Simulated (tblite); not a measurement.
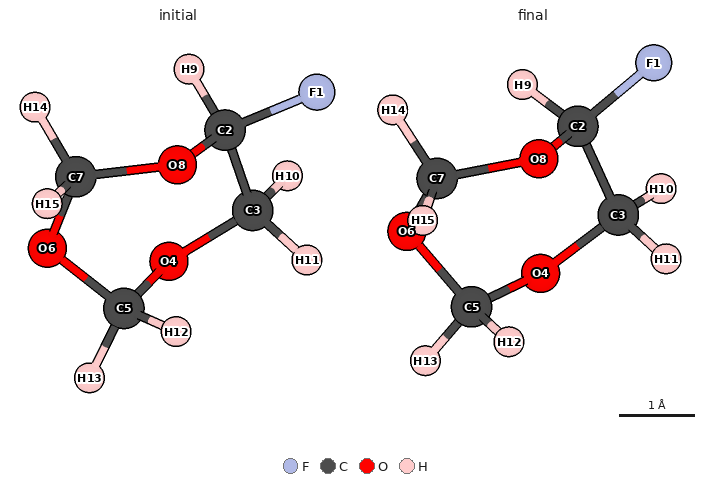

The structure of C$_{4}$H$_{7}$FO$_{3}$ before (left) and after (right) a relaxation, at one scale.

Style: ball-and-stick. Shown at a tilt.

Level of theory: GFN2-xTB geometry optimisation, gas phase in tblite. 

**What changed between the two?**

The atom that moves furthest after the best rigid fit is F1 (0.53 Å). By element the largest moves are F 0.53 Å, H 0.42 Å, O 0.28 Å, C 0.18 Å. Some distances before and after: F1–C2 1.409 → 1.363 Å, C7–H15 1.129 → 1.100 Å, C5–O6 1.380 → 1.406 Å, C2–C3 1.514 → 1.538 Å. Bond angles that change, for instance: C3–O4–C5 108.5° → 115.2°, O6–C7–H15 105.8° → 111.5°, O4–C5–O6 107.5° → 112.8°. Groups turn about O6–C7 by about 25°, O4–C5 by about 20°. After 52 geometry steps the energy has fallen by 8.88 kcal/mol.

The GFN2-xTB geometry optimisation behind this (15 atoms in its input) took 0.46 s on one thread of Arm Neoverse N1, with a peak memory of 0.18 GiB. The host was shared with other jobs.
